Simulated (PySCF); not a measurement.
**NMR shielding calculation of C7H9BSi**

System: C7H9BSi, SMILES CC#CBC1=CC=C[SiH2]1.
Method: GIAO PBE0/pcSseg-1 NMR shielding, non-relativistic, gas phase (PySCF 2.14.0).

The geometry comes from this level: GFN2-xTB. Figures and captions count atoms from 1; the log counts them from 0 in places.

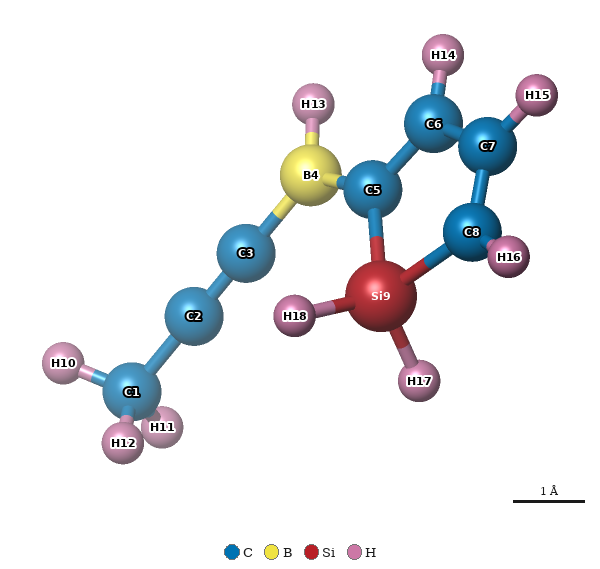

Fig. 1: The input geometry (ball-and-stick view, seen at a tilt; atoms are numbered from 1 in the order of the input). Bond lengths as drawn: B–C 1.50 to 1.54 Å, B–H 1.18 Å, C–C 1.21 to 1.45 Å, C–H 1.08 to 1.09 Å, C–Si 1.89 to 1.90 Å and H–Si 1.46 Å.

Input
```
{"job": {"kind": "nmr", "xc": "PBE0", "basis": "pcSseg-1", "pop": false}, "charge": 0, "multiplicity": 1}
C      4.046747    -0.015037    -0.252286
C      2.708271    -0.534264    -0.082179
C      1.589019    -0.969626     0.058449
B      0.196955    -1.504874     0.232430
C     -0.993118    -0.529934     0.196731
C     -2.285583    -0.916021     0.341647
C     -3.307813     0.108639     0.286832
C     -2.871277     1.361925     0.094958
Si    -0.986245     1.350923    -0.042228
H      4.723664    -0.479123     0.465758
H      4.400861    -0.240291    -1.258846
H      4.058787     1.065809    -0.108025
H      0.032940    -2.658067     0.393502
H     -2.578453    -1.947146     0.494615
H     -4.349004    -0.164948     0.398644
H     -3.542471     2.202948     0.037879
H     -0.518297     1.788293    -1.359167
H     -0.344387     2.092256     1.045590
```

The first line tells a small driver script what to run in PySCF; the rest is the geometry in Å.

Hardware: 1 CPU thread, shared host.

Command:
```bash
OMP_NUM_THREADS=1 python <driver script> task.json out
```

The program's output
```
coarse grid: 15896 points
cycle   1  E = -585.7496901543  dE =  1.180e+00  |g| = 5.064e-01  |ddm| = 4.173e+00
cycle   2  E = -585.6851944596  dE =  6.450e-02  |g| = 6.989e-01  |ddm| = 1.265e+00
cycle   3  E = -585.8100679591  dE = -1.249e-01  |g| = 2.268e-01  |ddm| = 8.192e-01
cycle   4  E = -585.8233063108  dE = -1.324e-02  |g| = 4.118e-02  |ddm| = 2.049e-01
cycle   5  E = -585.8236520577  dE = -3.457e-04  |g| = 2.046e-02  |ddm| = 5.419e-02
cycle   6  E = -585.8237550427  dE = -1.030e-04  |g| = 5.283e-03  |ddm| = 2.041e-02
cycle   7  E = -585.8237622224  dE = -7.180e-06  |g| = 1.566e-03  |ddm| = 6.431e-03
final grid: 149944 points
cycle   8  E = -585.8767599838  dE = -3.288e-05  |g| = 8.410e-03  |ddm| = 3.969e-02
cycle   9  E = -585.8767454985  dE =  1.449e-05  |g| = 1.102e-02  |ddm| = 1.885e-02
cycle  10  E = -585.8767785676  dE = -3.307e-05  |g| = 2.093e-03  |ddm| = 1.192e-02
cycle  11  E = -585.8767797689  dE = -1.201e-06  |g| = 4.945e-04  |ddm| = 2.423e-03
cycle  12  E = -585.8767798210  dE = -5.211e-08  |g| = 1.972e-04  |ddm| = 5.513e-04
cycle  13  E = -585.8767798301  dE = -9.098e-09  |g| = 7.366e-05  |ddm| = 2.093e-04
cycle  14  E = -585.8767798315  dE = -1.376e-09  |g| = 1.679e-05  |ddm| = 6.843e-05
cycle  15  E = -585.8767798315  dE = -7.003e-11  |g| = 3.643e-06  |ddm| = 1.862e-05
```

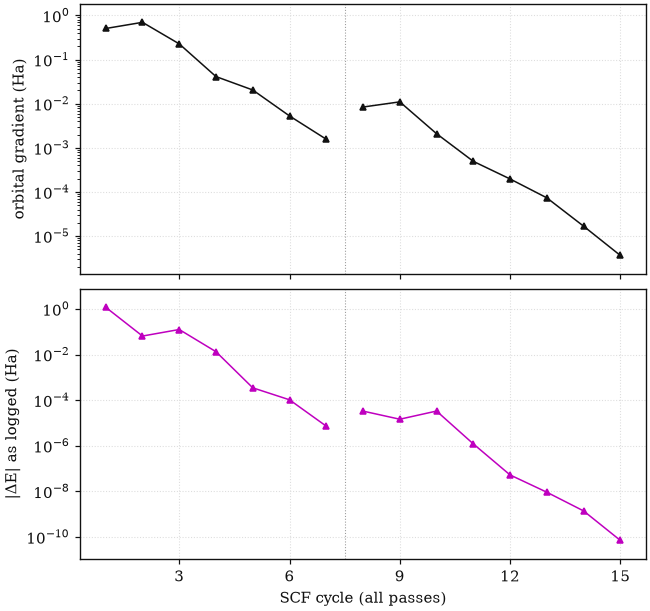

Fig. 2: Convergence of the self-consistent field: orbital gradient and size of the energy change against the SCF cycle. The dotted line marks the change from a coarse to the final integration grid. The first 7 cycles use a coarse grid, the final grid takes over at cycle 8, and the field converges after 15 cycles in all.

```
converged SCF energy = -585.8767798315

GIAO shielding tensors (ppm)
atom      isotropic    diamagn.    paramagn.     s11        s22        s33       span
  0 C      179.160     251.970     -72.810    172.034    173.329    192.118     20.084
  1 C       49.474     276.993    -227.519    -19.430      8.310    159.542    178.973
  2 C       83.786     254.630    -170.844    -10.317     -6.524    268.200    278.517
  3 B       50.607     196.914    -146.306      3.913     23.275    124.633    120.720
  4 C       29.969     262.917    -232.948    -68.824    -16.999    175.729    244.552
  5 C        7.008     252.818    -245.810   -105.766     -0.514    127.304    233.069
  6 C       30.289     255.463    -225.173    -85.534     37.118    139.284    224.818
  7 C       33.970     264.030    -230.059    -80.365     11.039    171.237    251.602
  8 Si     392.400     882.669    -490.270    324.725    400.440    452.034    127.308
  9 H       29.297      25.433       3.864     24.583     27.474     35.834     11.251
 10 H       29.319      27.242       2.077     25.022     27.377     35.556     10.534
 11 H       29.359      31.284      -1.925     24.148     28.306     35.623     11.474
 12 H       25.565      30.909      -5.344     23.852     25.290     27.552      3.700
 13 H       23.687      32.379      -8.691     20.598     23.157     27.306      6.708
 14 H       24.186      29.237      -5.051     21.948     23.105     27.505      5.557
 15 H       24.636      29.760      -5.123     22.237     24.905     26.767      4.531
 16 H       26.949      30.759      -3.809     23.354     25.925     31.569      8.215
 17 H       26.952      30.679      -3.727     23.370     25.917     31.570      8.200
```

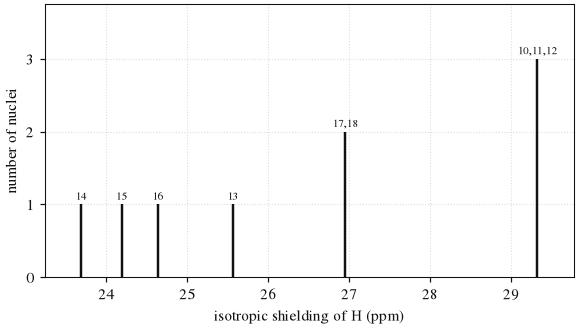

Fig. 3: Isotropic shieldings of the hydrogen nuclei in this fixed geometry, labelled by atom number; shielding grows to the right, so chemical shift grows to the left. The least shielded is H14 (23.7 ppm), the most shielded H12 (29.4 ppm).

Summary

```json
{"quantity": "outcome", "value": "converged"}
{"quantity": "total energy", "value": "−585.876780 hartree"}
{"quantity": "HOMO", "value": "−6.89 eV"}
{"quantity": "LUMO", "value": "−2.43 eV"}
{"quantity": "dipole moment", "value": "1.33 D"}
{"quantity": "isotropic shielding, C", "value": "7.0 to 179.2 ppm"}
{"quantity": "isotropic shielding, B", "value": "50.6 ppm"}
{"quantity": "isotropic shielding, Si", "value": "392.4 ppm"}
{"quantity": "isotropic shielding, H", "value": "23.7 to 29.4 ppm"}
{"quantity": "wall time", "value": "30 s"}
{"quantity": "peak memory", "value": "0.87 GiB"}
```

Hardware: one thread of Arm Neoverse V1. The machine was shared with other jobs.
